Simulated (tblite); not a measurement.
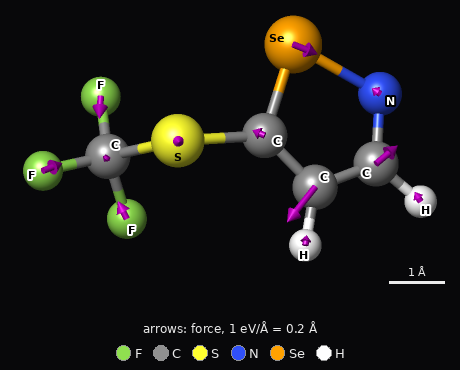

Starting geometry of C$_{4}$H$_{2}$F$_{3}$NSSe with the computed forces as purple arrows. Style: ball-and-stick. Shown face on.

The calculation used GFN2-xTB geometry optimisation, gas phase (tblite 0.8.0). 

What follows when this structure is relaxed?

It isn't relaxed: the largest force vector, on a C atom, is 4.52 eV/Å. The final displacements have little in common with the starting forces (cosine between the two patterns 0.17). The largest move after the best rigid fit is that of the Se atom, 1.54 Å. By element the largest moves are Se 1.54 Å, F 1.30 Å, S 1.14 Å, H 0.97 Å, N 0.67 Å, C 0.67 Å. Among the contacts that change: N–Se 1.934 → 1.766 Å, C–F 1.388 → 1.322 Å, C–C 1.345 → 1.409 Å, C–H 1.117 → 1.075 Å. Among the angles between lasting bonds that change: S–C–Se 115.7° → 127.0°, C–S–C 109.6° → 98.3°, S–C–C 131.8° → 123.5°. Among other motions, torsion angles change about C–S by about 90°. After 113 geometry steps the energy has fallen by 0.945 eV.

The GFN2-xTB geometry optimisation behind this (12 atoms in its input) needed 6 s of wall time on one thread of Intel Xeon at 2.5 GHz, with a peak memory of 0.18 GiB. The host was shared, so the time is rough.
